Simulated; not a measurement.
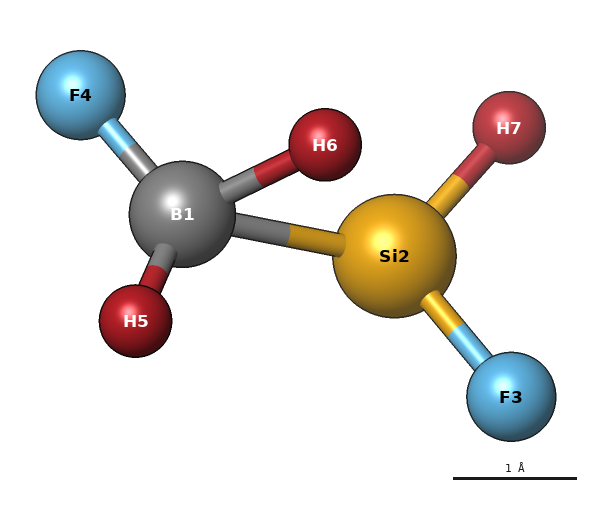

The atoms are numbered. The geometry was computed by an optimisation with PBE-D4/def2-SVP. No frequency run is at hand to confirm it as a minimum.

Give these bond angles: Si2–B1–F4, Si2–B1–H5, Si2–B1–H6, F4–B1–H5, F4–B1–H6, H5–B1–H6, B1–Si2–F3, B1–Si2–H7, F3–Si2–H7.

```tsv
angle	degrees
Si2–B1–F4	121.5
Si2–B1–H5	115.1
Si2–B1–H6	60.2
F4–B1–H5	121.9
F4–B1–H6	110.2
H5–B1–H6	108.1
B1–Si2–F3	117.2
B1–Si2–H7	125.9
F3–Si2–H7	106.0
```

Cost: the calculation behind this (7 atoms in its input) took 17 s on 2 threads of AMD EPYC 9R45. The host was shared with other jobs. The program was a development build.
